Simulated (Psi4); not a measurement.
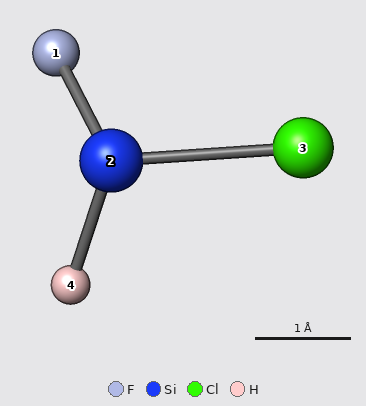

The starting structure (ball-and-stick view, seen at a tilt; atoms are numbered from 1 in the order of the input).

# SiHClF: geometry relaxation (part 1 of 4)

SiHClF, multiplicity 2, computed with PBE0/def2-TZVP, UKS, dispersion D4 (Psi4 1.11).

Input (clfhsi.py):
```python
import psi4

psi4.set_memory(1600000000)
psi4.set_num_threads(1)
psi4.set_output_file('clfhsi.out', False)

with open('clfhsi.xyz') as f:
    atoms = ''.join(f.readlines()[2:])
m = psi4.geometry('0 2\n' + atoms + 'symmetry c1')

psi4.set_options({
    'basis': 'def2-TZVP',
    'reference': 'uks',
    'geom_maxiter': 50,
})

E, wfn = psi4.optimize('pbe0-d4', return_wfn=True)
print(f'pbe0-d4 energy: {E:.10f} Eh')
m.save_xyz_file('final.xyz', False)
```

File clfhsi.xyz:
```
4
ClFHSi
F      0.035500    -0.682700     1.466900
Si     0.115700    -0.048400     0.020800
Cl    -1.092800    -1.108700    -1.208300
H      1.503300    -0.106100    -0.452400
```

Command:
```bash
python clfhsi.py
```

Output:
```
Psi4 1.11 release

gradient() will perform analytic gradient computation.

   => Loading Basis Set <=

    Name: DEF2-TZVP
    Role: ORBITAL
    Keyword: BASIS

   => PBE0-D4(BJ,EEQ)ATM: Empirical Dispersion <=

        a1 =       0.400856
        a2 =       5.029288
       alp =      16.000000
        s6 =       1.000000
        s8 =       1.200655
        s9 =       1.000000
        ga =       3.000000
        gc =       2.000000
        wf =       6.000000

         ---------------------------------------------------------
                                   SCF
                              UKS Reference
                        1 Threads,   1525 MiB Core
         ---------------------------------------------------------

  ==> Geometry <==

    Molecular point group: c1
    Full point group: C1

    Geometry (in Angstrom), charge = 0, multiplicity = 2:

       Center              X                  Y                   Z               Mass
    ------------   -----------------  -----------------  -----------------  -----------------
         F            0.430758971430    -0.041350960381     1.638784050957    18.998403162730
         SI           0.510958971430     0.592949039619     0.192684050957    27.976926534650
         CL          -0.697541028570    -0.467350960381    -1.036415949043    34.968852682000
         H            1.898558971430     0.535249039619    -0.280515949043     1.007825032230

  Running in c1 symmetry.

  Rotational constants: A =      0.79059  B =      0.14176  C =      0.12242 [cm^-1]
  Rotational constants: A =  23701.38743  B =   4249.78706  C =   3669.94221 [MHz]
  Nuclear repulsion =  142.081052301972136

  Charge       = 0
  Multiplicity = 2
  Electrons    = 41
  Nalpha       = 21
  Nbeta        = 20

  ==> Algorithm <==

  SCF Algorithm Type is DF.
  DIIS enabled.
  MOM disabled.
  Fractional occupation disabled.
  Guess Type is SAD.
  Energy threshold   = 1.00e-08
  Density threshold  = 1.00e-08
  Integral threshold = 1.00e-12

  ==> Primary Basis <==

  Basis Set: DEF2-TZVP
    Blend: DEF2-TZVP
    Number of shells: 41
    Number of basis functions: 111
    Number of Cartesian functions: 126
    Spherical Harmonics?: true
    Max angular momentum: 3

  ==> DFT Potential <==

   => LibXC <=

    Version 7.1.2

   => Composite Functional: PBE0-D4BJEEQATM <=

    PBE0-d4bjeeqatm Hyb-GGA Exchange-Correlation Functional

    Deriv               =              1
    GGA                 =           TRUE
    Meta                =          FALSE

    Exchange Hybrid     =           TRUE
    MP2 Hybrid          =          FALSE

   => Exchange Functionals <=

    0.7500   Perdew, Burke & Ernzerhof

   => Exact (HF) Exchange <=

    0.2500               HF

   => Correlation Functionals <=

    1.0000   Perdew, Burke & Ernzerhof

   => LibXC Density Thresholds  <==

    XC_HYB_GGA_XC_PBEH:  1.00E-15

   => Molecular Quadrature <=

    Radial Scheme          =       TREUTLER
    Pruning Scheme         =           NONE
    Nuclear Scheme         =       TREUTLER

    Blocking Scheme        =         OCTREE
    BS radius alpha        =              1
    Pruning alpha          =              1
    Radial Points          =             75
    Spherical Points       =            302
    Total Points           =          86547
    Total Blocks           =            710
    Max Points             =            255
    Max Functions          =            109
    Weights Tolerance      =       1.00E-15

   => Loading Basis Set <=

    Name: (DEF2-TZVP AUX)
    Role: JKFIT
    Keyword: DF_BASIS_SCF

  ==> Integral Setup <==

  DFHelper Memory: AOs need 0.035 GiB; user supplied 0.907 GiB.
  SCF_SUBTYPE=INCORE selected. In-core MEM_DF algorithm will be used.
  Using in-core AOs.

  ==> MemDFJK: Density-Fitted J/K Matrices <==

    J tasked:                   Yes
    K tasked:                   Yes
    wK tasked:                   No
    Memory [MiB]:               928
    Algorithm:                 Core
    Schwarz Cutoff:           1E-12
    Mask sparsity (%):       3.1978
    Fitting Condition:        1E-10

   => Auxiliary Basis Set <=

  Basis Set: (DEF2-TZVP AUX)
    Blend: DEF2-UNIVERSAL-JKFIT
    Number of shells: 107
    Number of basis functions: 351
    Number of Cartesian functions: 423
    Spherical Harmonics?: true
    Max angular momentum: 4

  Cached 100.0% of DFT collocation blocks in 0.211 [GiB].

  Minimum eigenvalue in the overlap matrix is 4.6615441220E-03.
  Reciprocal condition number of the overlap matrix is 1.0425798694E-03.
    Using symmetric orthogonalization.

  ==> Pre-Iterations <==

  SCF Guess: Superposition of Atomic Densities via on-the-fly atomic UHF (no occupation information).

   -------------------------
    Irrep   Nso     Nmo
   -------------------------
     A        111     111
   -------------------------
    Total     111     111
   -------------------------

  ==> Iterations <==

                           Total Energy        Delta E     RMS |[F,P]|

   @DF-UKS iter SAD:  -849.59057772356425   -8.49591e+02   0.00000e+00
   @DF-UKS iter   1:  -849.83079107871561   -2.40213e-01   4.48505e-03 ADIIS/DIIS
   @DF-UKS iter   2:  -849.79032981937144    4.04613e-02   5.50870e-03 ADIIS/DIIS
   @DF-UKS iter   3:  -849.89435608708675   -1.04026e-01   1.09484e-03 ADIIS/DIIS
   @DF-UKS iter   4:  -849.89854286731008   -4.18678e-03   1.11420e-04 ADIIS/DIIS
   @DF-UKS iter   5:  -849.89862327653293   -8.04092e-05   3.90703e-05 DIIS
   @DF-UKS iter   6:  -849.89863445270259   -1.11762e-05   5.54005e-06 DIIS
   @DF-UKS iter   7:  -849.89863484385648   -3.91154e-07   3.11090e-06 DIIS
   @DF-UKS iter   8:  -849.89863491407345   -7.02170e-08   1.28239e-06 DIIS
   @DF-UKS iter   9:  -849.89863492635720   -1.22837e-08   2.46093e-07 DIIS
   @DF-UKS iter  10:  -849.89863492718371   -8.26503e-10   9.68735e-08 DIIS
   @DF-UKS iter  11:  -849.89863492725351   -6.98037e-11   2.91808e-08 DIIS
   @DF-UKS iter  12:  -849.89863492726204   -8.52651e-12   6.68893e-09 DIIS
  Energy and wave function converged.

  ==> Post-Iterations <==

   Electrons on quadrature grid:
      Nalpha   =   20.9999959681 ; deviation = -4.032e-06
      Nbeta    =   19.9999955637 ; deviation = -4.436e-06
      Ntotal   =   40.9999915318 ; deviation = -8.468e-06

   @Spin Contamination Metric:   2.038660495E-03
   @S^2 Expected:                7.500000000E-01
   @S^2 Observed:                7.520386605E-01
   @S   Expected:                5.000000000E-01
   @S   Observed:                5.000000000E-01

    Orbital Energies [Eh]
    ---------------------

    Alpha Occupied:

       1A   -101.717568     2A    -66.323425     3A    -24.783953
       4A     -9.545170     5A     -7.276986     6A     -7.272462
       7A     -7.271864     8A     -5.398346     9A     -3.734667
      10A     -3.732428    11A     -3.729854    12A     -1.244881
      13A     -0.872145    14A     -0.589243    15A     -0.496615
      16A     -0.489756    17A     -0.480553    18A     -0.409613
      19A     -0.375765    20A     -0.364040    21A     -0.244803

    Alpha Virtual:

      22A     -0.000102    23A      0.016897    24A      0.066135
      25A      0.139422    26A      0.155053    27A      0.165386
      28A      0.188607    29A      0.199574    30A      0.220714
      31A      0.243394    32A      0.283203    33A      0.343252
      34A      0.371518    35A      0.383473    36A      0.389724
      37A      0.435308    38A      0.485133    39A      0.534940
      40A      0.558617    41A      0.574646    42A      0.598015
      43A      0.657052    44A      0.673377    45A      0.678406
      46A      0.910866    47A      0.919545    48A      0.927384
      49A      0.945626    50A      0.952663    51A      0.984042
      52A      0.996887    53A      1.052919    54A      1.068144
      55A      1.098521    56A      1.161906    57A      1.198866
      58A      1.242104    59A      1.255398    60A      1.339567
      61A      1.408607    62A      1.572229    63A      1.746881
      64A      1.768245    65A      1.809201    66A      1.856102
      67A      1.860965    68A      1.881331    69A      1.959394
      70A      2.024270    71A      2.069811    72A      2.076943
      73A      2.101632    74A      2.163137    75A      2.169735
      76A      2.219004    77A      2.229661    78A      2.266427
      79A      2.307632    80A      2.464762    81A      2.484513
      82A      2.529480    83A      2.554286    84A      2.602365
      85A      2.699511    86A      2.891676    87A      3.281285
      88A      3.325976    89A      3.692294    90A      4.023030
      91A      6.018476    92A      6.181187    93A      6.290326
      94A      6.862389    95A      6.863410    96A      6.870312
      97A      6.881573    98A      6.911727    99A      6.932294
     100A      7.109404   101A      8.313006   102A      8.326517
     103A      8.567886   104A      8.590114   105A      8.745852
     106A     10.581743   107A     10.748698   108A     10.762835
     109A     11.310071   110A     24.826767   111A     56.963261

    Beta Occupied:

       1A   -101.716726     2A    -66.319836     3A    -24.781693
       4A     -9.544382     5A     -7.275484     6A     -7.271441
       7A     -7.270840     8A     -5.393501     9A     -3.729593
      10A     -3.727489    11A     -3.723769    12A     -1.239917
      13A     -0.867179    14A     -0.576814    15A     -0.488005
      16A     -0.483610    17A     -0.468792    18A     -0.398786
      19A     -0.367061    20A     -0.360749

    Beta Virtual:

      21A     -0.098824    22A      0.017524    23A      0.032787
      24A      0.085572    25A      0.153191    26A      0.163674
      27A      0.185198    28A      0.195250    29A      0.225570
      30A      0.245249    31A      0.253217    32A      0.304931
      33A      0.355843    34A      0.375656    35A      0.391368
      36A      0.400925    37A      0.447662    38A      0.492093
      39A      0.545548    40A      0.571361    41A      0.585669
      42A      0.608706    43A      0.663475    44A      0.679441
      45A      0.681835    46A      0.925189    47A      0.929690
      48A      0.940287    49A      0.965524    50A      0.983686
      51A      1.002080    52A      1.005110    53A      1.073806
      54A      1.098903    55A      1.111986    56A      1.184250
      57A      1.226933    58A      1.256615    59A      1.286461
      60A      1.352939    61A      1.424887    62A      1.584069
      63A      1.750827    64A      1.771281    65A      1.816551
      66A      1.864266    67A      1.868584    68A      1.886972
      69A      1.967661    70A      2.028343    71A      2.073400
      72A      2.080691    73A      2.105978    74A      2.170620
      75A      2.178505    76A      2.222353    77A      2.232017
      78A      2.277464    79A      2.311560    80A      2.473169
      81A      2.493214    82A      2.534115    83A      2.559388
      84A      2.606476    85A      2.710518    86A      2.897698
      87A      3.288162    88A      3.327825    89A      3.695414
      90A      4.026981    91A      6.039942    92A      6.187190
      93A      6.295881    94A      6.865010    95A      6.865853
      96A      6.873623    97A      6.884565    98A      6.915896
      99A      6.934412   100A      7.113679   101A      8.318054
     102A      8.331535   103A      8.574833   104A      8.592980
     105A      8.750644   106A     10.588311   107A     10.751072
     108A     10.763527   109A     11.314699   110A     24.828107
     111A     56.965299

    Final Occupation by Irrep:
              A
    DOCC [    20 ]
    SOCC [     1 ]
    NA   [    21 ]
    NB   [    20 ]

  @DF-UKS Final Energy:  -849.89863492726204

   => Energetics <=

    Nuclear Repulsion Energy =            142.0810523019721359
    One-Electron Energy =               -1459.6374864532451738
    Two-Electron Energy =                 512.7878492441911931
    DFT Exchange-Correlation Energy =     -45.1276845523162748
    Empirical Dispersion Energy =          -0.0023654678637760
    VV10 Nonlocal Energy =                  0.0000000000000000
    Total Energy =                       -849.8986349272620373

  UHF NO Occupations:
  HONO-2 :   19  A 1.9998712
  HONO-1 :   20  A 1.9992465
  HONO-0 :   21  A 1.0000000
  LUNO+0 :   22  A 0.0007535
  LUNO+1 :   23  A 0.0001288
  LUNO+2 :   24  A 0.0000534
  LUNO+3 :   25  A 0.0000331

Computation Completed

Properties will be evaluated at   0.000000,   0.000000,   0.000000 [a0]

Properties computed using the SCF density matrix

 Multipole Moments:

 ------------------------------------------------------------------------------------
     Multipole            Electronic (a.u.)      Nuclear  (a.u.)        Total (a.u.)
 ------------------------------------------------------------------------------------

 L = 1.  Multiply by 2.5417464519 to convert [e a0] to [Debye]
 Dipole X            :         -1.7487213            2.0231745            0.2744532
 Dipole Y            :         -0.6973411            0.9815438            0.2842027
 Dipole Z            :          0.6595791           -0.8559588           -0.1963798
 Magnitude           :                                                    0.4412037

 ------------------------------------------------------------------------------------

	total time  =         11 seconds =       0.18 minutes

         ------------------------------------------------------------
                                   SCF GRAD
         ------------------------------------------------------------

  ==> Geometry <==

    Molecular point group: c1
    Full point group: C1

    Geometry (in Angstrom), charge = 0, multiplicity = 2:

       Center              X                  Y                   Z               Mass
    ------------   -----------------  -----------------  -----------------  -----------------
         F            0.430758971430    -0.041350960381     1.638784050957    18.998403162730
         SI           0.510958971430     0.592949039619     0.192684050957    27.976926534650
         CL          -0.697541028570    -0.467350960381    -1.036415949043    34.968852682000
         H            1.898558971430     0.535249039619    -0.280515949043     1.007825032230

  Nuclear repulsion =  142.081052301972136

  ==> Basis Set <==

  Basis Set: DEF2-TZVP
    Blend: DEF2-TZVP
    Number of shells: 41
    Number of basis functions: 111
    Number of Cartesian functions: 126
    Spherical Harmonics?: true
    Max angular momentum: 3

  ==> DFJKGrad: Density-Fitted SCF Gradients <==

    Gradient:                    1
    J tasked:                  Yes
    K tasked:                  Yes
    wK tasked:                  No
    Integrals threads:           1
    Memory [MiB]:             1144
    Schwarz Cutoff:          1E-12
    Fitting Condition:       1E-10

   => Auxiliary Basis Set <=

  Basis Set: (DEF2-TZVP AUX)
    Blend: DEF2-UNIVERSAL-JKFIT
    Number of shells: 107
    Number of basis functions: 351
    Number of Cartesian functions: 423
    Spherical Harmonics?: true
    Max angular momentum: 4

   => Molecular Quadrature <=

    Radial Scheme          =       TREUTLER
    Pruning Scheme         =           NONE
    Nuclear Scheme         =       TREUTLER

    Blocking Scheme        =         OCTREE
    BS radius alpha        =              1
    Pruning alpha          =              1
    Radial Points          =             75
    Spherical Points       =            302
    Total Points           =          86547
    Total Blocks           =            710
    Max Points             =            255
    Max Functions          =            109
    Weights Tolerance      =       1.00E-15

  -Total Gradient:
     Atom            X                  Y                   Z
    ------   -----------------  -----------------  -----------------
       1       -0.001398772488     0.004843556896    -0.008870441901
       2        0.005809344686    -0.012294488158     0.001280387541
       3        0.003056686722     0.004622261060     0.005032844618
       4       -0.007563278475     0.002846762861     0.002384927496

	total time  =          2 seconds =       0.03 minutes

    			-----------------------------------------

    			 OPTKING 3.0: for geometry optimizations

    			        with contributions from

    			-----------------------------------------

	                            ===> Fragment 1 <==

	 Z (Atomic Numbers)          Masses                          Geom
	       9.000000            18.998403          0.81401648 -0.07814199  3.09685304
	      14.000000            27.976927          0.96557252  1.12051129  0.36412009
	      17.000000            34.968853         -1.31816151 -0.88316532 -1.95854230
	       1.000000             1.007825          3.58775649  1.01147409 -0.53009832

	 - Coordinate -           - BOHR/RAD -       - ANG/DEG -
	 R(1,2)           =         2.987904           1.581131
	 R(2,3)           =         3.824254           2.023708
	 R(2,4)           =         2.772610           1.467202
	 B(1,2,3)         =         1.891257         108.361026
	 B(1,2,4)         =         1.904103         109.097087
	 B(3,2,4)         =         1.926538         110.382482
	 O(1,2,3,4)       =         0.973353          55.769004
	 O(3,2,1,4)       =        -0.961668         -55.099515
	 O(4,2,1,3)       =         0.955465          54.744137

	        --- Internal Coordinate Step in ANG or DEG, aJ/ANG or AJ/DEG ---
	-------------------------------------------------------------------------------
	           Coordinate      Previous         Force          Change          New
	           ----------      --------        ------          ------        ------
	               R(1,2)       1.58113        0.08198        0.00955       1.59068
	               R(2,3)       2.02371        0.06044        0.01209       2.03580
	               R(2,4)       1.46720        0.06614        0.02298       1.49018
	             B(1,2,3)     108.36103        0.00015        0.23637     108.59739
	             B(1,2,4)     109.09709       -0.00016       -1.27832     107.81877
	             B(3,2,4)     110.38248       -0.00016       -1.30722     109.07526
	           O(1,2,3,4)      55.76900        0.00009        1.64062      57.40963
	           O(3,2,1,4)     -55.09951       -0.00009       -1.66257     -56.76209
	           O(4,2,1,3)      54.74414        0.00024        2.41173      57.15587
	-------------------------------------------------------------------------------

	                                 ==> Convergence Check <==

	Measures of convergence in internal coordinates in au.

	Criteria marked as inactive (o), active & met (*), and active & unmet ( ).
```

The Psi4 run behind this (4 atoms in its input) took 44 s of wall time on one thread of AMD EPYC 7R43 (Zen 3). The host was shared with other jobs, which can slow a run.
